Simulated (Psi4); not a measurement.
## Single-point calculation of C₂H₅FSi

System: C₂H₅FSi, SMILES FC=C[SiH3].
Method: MP2/cc-pVTZ, RHF (Psi4 1.11).

The geometry comes from this level: PBE0-D4/def2-TZVP.

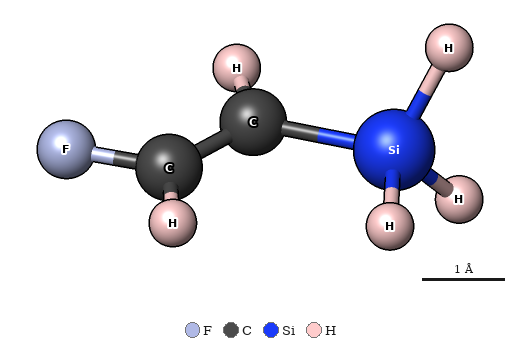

Fig. 1: The input geometry (ball-and-stick view, seen at an oblique angle). Bond lengths as drawn: C–C 1.32 Å, C–F 1.34 Å, C–H 1.09 Å, C–Si 1.85 Å and H–Si 1.49 Å.

The input (input.dat):
```
memory 1600 mb

molecule {
  F     -1.259900     2.360900     0.506400
  C     -0.578300     1.355000    -0.048000
  C     -0.336700     0.219900     0.584900
  Si     0.614100    -1.145000    -0.228900
  H     -0.264200     1.599600    -1.058100
  H     -0.716100     0.118100     1.598600
  H      1.843700    -1.465600     0.542800
  H     -0.206700    -2.381600    -0.316300
  H      0.992500    -0.707600    -1.598500
  symmetry c1
}

set {
  puream          true
  scf_type        df
  num_frozen_docc 0
}

E, wfn = energy('mp2/cc-pVTZ', return_wfn=True)
```

Run on 1 thread of Intel Xeon (Granite Rapids), 12 GiB of memory available, shared host.

Launch command:
```bash
psi4 -n 1 input.dat output.dat
```

Output:
```
Psi4 1.11 release

   => Loading Basis Set <=

    Name: CC-PVTZ
    Role: ORBITAL
    Keyword: BASIS

         ---------------------------------------------------------
                                   SCF
                              RHF Reference
                        1 Threads,   1525 MiB Core
         ---------------------------------------------------------

  ==> Geometry <==

    Molecular point group: c1
    Full point group: C1

    Geometry (in Angstrom), charge = 0, multiplicity = 1:

       Center              X                  Y                   Z               Mass
    ------------   -----------------  -----------------  -----------------  -----------------
         F           -1.048448736598     1.981245251446     0.390347515246    18.998403162730
         C           -0.366848736598     0.975345251446    -0.164052484754    12.000000000000
         C           -0.125248736598    -0.159754748554     0.468847515246    12.000000000000
         SI           0.825551263402    -1.524654748554    -0.344952484754    27.976926534650
         H           -0.052748736598     1.219945251446    -1.174152484754     1.007825032230
         H           -0.504648736598    -0.261554748554     1.482547515246     1.007825032230
         H            2.055151263402    -1.845254748554     0.426747515246     1.007825032230
         H            0.004751263402    -2.761254748554    -0.432352484754     1.007825032230
         H            1.203951263402    -1.087254748554    -1.714552484754     1.007825032230

  Running in c1 symmetry.

  Rotational constants: A =      1.12169  B =      0.07770  C =      0.07454 [cm^-1]
  Rotational constants: A =  33627.50828  B =   2329.50468  C =   2234.71468 [MHz]
  Nuclear repulsion =  148.950259372894351

  Charge       = 0
  Multiplicity = 1
  Electrons    = 40
  Nalpha       = 20
  Nbeta        = 20

  ==> Algorithm <==

  SCF Algorithm Type is DF.
  DIIS enabled.
  MOM disabled.
  Fractional occupation disabled.
  Guess Type is SAD.
  Energy threshold   = 1.00e-08
  Density threshold  = 1.00e-08
  Integral threshold = 1.00e-12

  ==> Primary Basis <==

  Basis Set: CC-PVTZ
    Blend: CC-PVTZ
    Number of shells: 72
    Number of basis functions: 194
    Number of Cartesian functions: 219
    Spherical Harmonics?: true
    Max angular momentum: 3

   => Loading Basis Set <=

    Name: (CC-PVTZ AUX)
    Role: JKFIT
    Keyword: DF_BASIS_SCF

  ==> Integral Setup <==

  DFHelper Memory: AOs need 0.145 GiB; user supplied 1.118 GiB.
  SCF_SUBTYPE=INCORE selected. In-core MEM_DF algorithm will be used.
  Using in-core AOs.

  ==> MemDFJK: Density-Fitted J/K Matrices <==

    J tasked:                   Yes
    K tasked:                   Yes
    wK tasked:                   No
    Memory [MiB]:              1144
    Algorithm:                 Core
    Schwarz Cutoff:           1E-12
    Mask sparsity (%):       4.8092
    Fitting Condition:        1E-10

   => Auxiliary Basis Set <=

  Basis Set: (CC-PVTZ AUX)
    Blend: CC-PVTZ-JKFIT
    Number of shells: 162
    Number of basis functions: 508
    Number of Cartesian functions: 608
    Spherical Harmonics?: true
    Max angular momentum: 4

  Minimum eigenvalue in the overlap matrix is 4.5166960532E-04.
  Reciprocal condition number of the overlap matrix is 7.0207681831E-05.
    Using symmetric orthogonalization.

  ==> Pre-Iterations <==

  SCF Guess: Superposition of Atomic Densities via on-the-fly atomic UHF (no occupation information).

   -------------------------
    Irrep   Nso     Nmo
   -------------------------
     A        194     194
   -------------------------
    Total     194     194
   -------------------------

  ==> Iterations <==

                           Total Energy        Delta E     RMS |[F,P]|

   @DF-RHF iter SAD:  -466.27969423295923   -4.66280e+02   0.00000e+00
   @DF-RHF iter   1:  -466.97386941890363   -6.94175e-01   2.04150e-03 ADIIS/DIIS
   @DF-RHF iter   2:  -467.04975769038282   -7.58883e-02   9.34404e-04 ADIIS/DIIS
   @DF-RHF iter   3:  -467.06566377868859   -1.59061e-02   2.14956e-04 ADIIS/DIIS
   @DF-RHF iter   4:  -467.06737135661308   -1.70758e-03   6.99749e-05 DIIS
   @DF-RHF iter   5:  -467.06751377867931   -1.42422e-04   1.57792e-05 DIIS
   @DF-RHF iter   6:  -467.06752577018256   -1.19915e-05   6.11697e-06 DIIS
   @DF-RHF iter   7:  -467.06752760877191   -1.83859e-06   2.14328e-06 DIIS
   @DF-RHF iter   8:  -467.06752783318683   -2.24415e-07   1.00986e-06 DIIS
   @DF-RHF iter   9:  -467.06752787097730   -3.77905e-08   2.51168e-07 DIIS
   @DF-RHF iter  10:  -467.06752787414553   -3.16822e-09   6.25373e-08 DIIS
   @DF-RHF iter  11:  -467.06752787435539   -2.09866e-10   1.57124e-08 DIIS
   @DF-RHF iter  12:  -467.06752787436773   -1.23350e-11   3.16126e-09 DIIS
  Energy and wave function converged.

  ==> Post-Iterations <==

    Orbital Energies [Eh]
    ---------------------

    Doubly Occupied:

       1A    -68.781332     2A    -26.313272     3A    -11.338807
       4A    -11.226246     5A     -6.129823     6A     -4.236139
       7A     -4.235856     8A     -4.235841     9A     -1.634756
      10A     -1.056432    11A     -0.842786    12A     -0.755884
      13A     -0.711387    14A     -0.696086    15A     -0.670228
      16A     -0.564953    17A     -0.494414    18A     -0.493451
      19A     -0.484412    20A     -0.386220

    Virtual:

      21A      0.136378    22A      0.136551    23A      0.161803
      24A      0.168999    25A      0.179376    26A      0.188683
      27A      0.203256    28A      0.271403    29A      0.304533
      30A      0.304600    31A      0.351139    32A      0.377984
      33A      0.391071    34A      0.400447    35A      0.417021
      36A      0.439284    37A      0.476524    38A      0.494198
      39A      0.506115    40A      0.535977    41A      0.551253
      42A      0.571524    43A      0.614993    44A      0.630218
      45A      0.634698    46A      0.677015    47A      0.721074
      48A      0.760126    49A      0.793017    50A      0.800834
      51A      0.813959    52A      0.817001    53A      0.844410
      54A      0.865875    55A      0.955716    56A      1.019862
      57A      1.026631    58A      1.029929    59A      1.052352
      60A      1.062406    61A      1.077929    62A      1.087428
      63A      1.124009    64A      1.162368    65A      1.209778
      66A      1.212949    67A      1.221425    68A      1.229003
      69A      1.270522    70A      1.272932    71A      1.301518
      72A      1.350873    73A      1.420232    74A      1.420620
      75A      1.448941    76A      1.458139    77A      1.498494
      78A      1.522690    79A      1.573196    80A      1.578893
      81A      1.642001    82A      1.648607    83A      1.652485
      84A      1.712753    85A      1.724759    86A      1.760248
      87A      1.774764    88A      1.836408    89A      1.837253
      90A      1.932346    91A      2.011607    92A      2.130998
      93A      2.299238    94A      2.329569    95A      2.341482
      96A      2.509769    97A      2.517849    98A      2.627366
      99A      2.630345   100A      2.666169   101A      2.674994
     102A      2.711965   103A      2.732843   104A      2.811311
     105A      2.885026   106A      2.885637   107A      2.908132
     108A      2.988660   109A      3.030500   110A      3.076303
     111A      3.124461   112A      3.162003   113A      3.179285
     114A      3.207411   115A      3.241789   116A      3.259133
     117A      3.266215   118A      3.296031   119A      3.402139
     120A      3.421494   121A      3.445522   122A      3.474724
     123A      3.495281   124A      3.529797   125A      3.552555
     126A      3.556503   127A      3.631624   128A      3.636693
     129A      3.661464   130A      3.693167   131A      3.715505
     132A      3.727614   133A      3.745933   134A      3.786043
     135A      3.854492   136A      3.869913   137A      3.873622
     138A      3.929671   139A      3.934221   140A      3.966840
     141A      3.983654   142A      3.994290   143A      4.025787
     144A      4.059571   145A      4.064333   146A      4.116458
     147A      4.174465   148A      4.185980   149A      4.199586
     150A      4.217886   151A      4.218752   152A      4.252623
     153A      4.327964   154A      4.373783   155A      4.400398
     156A      4.446035   157A      4.480631   158A      4.487285
     159A      4.526556   160A      4.549506   161A      4.582844
     162A      4.653152   163A      4.733538   164A      4.826878
     165A      4.895493   166A      4.968616   167A      4.972629
     168A      5.111435   169A      5.242863   170A      5.246036
     171A      5.335395   172A      5.347796   173A      5.396365
     174A      5.415748   175A      5.639490   176A      5.885006
     177A      6.076359   178A      6.192831   179A      6.637217
     180A      7.396551   181A      7.398404   182A      7.519487
     183A      7.585513   184A      7.791427   185A      7.893570
     186A      8.188538   187A      8.954392   188A      9.005508
     189A      9.385198   190A      9.485885   191A      9.591412
     192A     10.622306   193A     12.219602   194A     14.132730

    Final Occupation by Irrep:
              A
    DOCC [    20 ]
    NA   [    20 ]
    NB   [    20 ]

  @DF-RHF Final Energy:  -467.06752787436773

   => Energetics <=

    Nuclear Repulsion Energy =            148.9502593728943509
    One-Electron Energy =                -941.4589241779618760
    Two-Electron Energy =                 325.4411369306997699
    Total Energy =                       -467.0675278743677268

Computation Completed

Properties will be evaluated at   0.000000,   0.000000,   0.000000 [a0]

Properties computed using the SCF density matrix

 Multipole Moments:

 ------------------------------------------------------------------------------------
     Multipole            Electronic (a.u.)      Nuclear  (a.u.)        Total (a.u.)
 ------------------------------------------------------------------------------------

 L = 1.  Multiply by 2.5417464519 to convert [e a0] to [Debye]
 Dipole X            :         -3.3721169            3.5442768            0.1721599
 Dipole Y            :          6.1390314           -6.3415239           -0.2024926
 Dipole Z            :          1.5046071           -1.6992406           -0.1946335
 Magnitude           :                                                    0.3294305

 ------------------------------------------------------------------------------------

	total time  =          3 seconds =       0.05 minutes

  //>>>>>>>>>>>>>>>>>>>>>>>>>>>>>>>>>>>//
  //               DFMP2               //
  //<<<<<<<<<<<<<<<<<<<<<<<<<<<<<<<<<<<//

   => Loading Basis Set <=

    Name: (CC-PVTZ AUX)
    Role: RIFIT
    Keyword: DF_BASIS_MP2

	 --------------------------------------------------------
	                          DF-MP2
	      2nd-Order Density-Fitted Moller-Plesset Theory
	              RMP2 Wavefunction,   1 Threads

	 --------------------------------------------------------

   => Auxiliary Basis Set <=

  Basis Set: (CC-PVTZ AUX)
    Blend: CC-PVTZ-RI
    Number of shells: 151
    Number of basis functions: 515
    Number of Cartesian functions: 634
    Spherical Harmonics?: true
    Max angular momentum: 4

	 --------------------------------------------------------
	                 NBF =   194, NAUX =   515
	 --------------------------------------------------------
	   CLASS    FOCC     OCC    AOCC    AVIR     VIR    FVIR
	   PAIRS       0      20      20     174     174       0
	 --------------------------------------------------------

	-----------------------------------------------------------
	 ==================> DF-MP2 Energies <====================
	-----------------------------------------------------------
	 Reference Energy          =    -467.0675278743677268 [Eh]
	 Singles Energy            =      -0.0000000000000000 [Eh]
	 Same-Spin Energy          =      -0.1844699684863418 [Eh]
	 Opposite-Spin Energy      =      -0.6160925984855655 [Eh]
	 Correlation Energy        =      -0.8005625669719073 [Eh]
	 Total Energy              =    -467.8680904413396320 [Eh]
	-----------------------------------------------------------
	 ================> DF-SCS-MP2 Energies <==================
	-----------------------------------------------------------
	 SCS Same-Spin Scale       =       0.3333333333333333 [-]
	 SCS Opposite-Spin Scale   =       1.2000000000000000 [-]
	 SCS Same-Spin Energy      =      -0.0614899894954473 [Eh]
	 SCS Opposite-Spin Energy  =      -0.7393111181826786 [Eh]
	 SCS Correlation Energy    =      -0.8008011076781258 [Eh]
	 SCS Total Energy          =    -467.8683289820458526 [Eh]
	-----------------------------------------------------------

	total time  =          1 seconds =       0.02 minutes

    Psi4 run time: 0:00:03.43
```

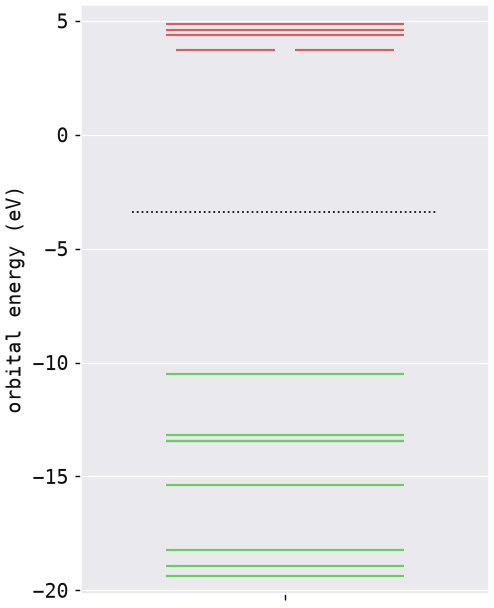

Fig. 2: Orbital energies near the frontier (SCF reference); the dotted line parts filled from empty levels, and levels within 0.02 eV of each other stand side by side. Highest filled −10.51 eV, lowest empty 3.71 eV, 14.22 eV apart.

Results in brief:

```tsv
quantity	value
outcome	converged
total energy	−467.868090 hartree
SCF energy	−467.067528 hartree
MP2 energy	−467.868090 hartree
correlation energy	−0.800563 hartree
basis functions	194
HOMO of the SCF reference	−10.51 eV
LUMO of the SCF reference	3.71 eV
wall time	4.8 s
peak memory	0.43 GiB
```
